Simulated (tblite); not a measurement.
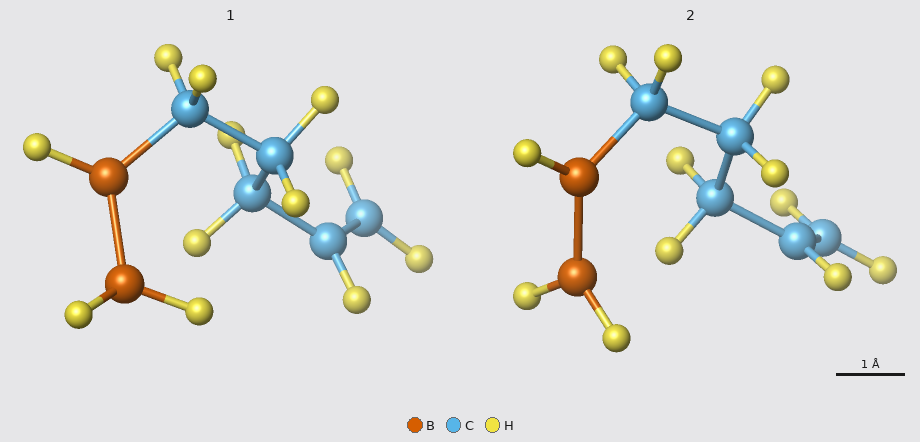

Two geometries of C₅H₁₂B₂, drawn at one scale. One is the start of a relaxation, the other its converged end. A ball-and-stick model, seen from a free direction.

Theory: GFN2-xTB geometry optimisation, gas phase (tblite). 

Which geometry has the lower energy?

Structure 2 is the relaxed one. The energy falls by 23.8 kcal/mol in 195 geometry steps. An H atom moves most after the best rigid fit: 2.41 Å. Largest moves by element: H 2.41 Å, B 0.63 Å, C 0.33 Å. Some distances before and after: B–B 1.665 → 1.629 Å, C–H 1.126 → 1.093 Å, B–H 1.199 → 1.177 Å, C–H 1.104 → 1.083 Å. Among the angles between lasting bonds that change: B–B–H 114.1° → 123.2°, C–C–H 116.6° → 109.0°, C–C–C 105.5° → 112.2°. The run took 1.8 s on 1 thread of Arm Neoverse N1, with other jobs on the host.
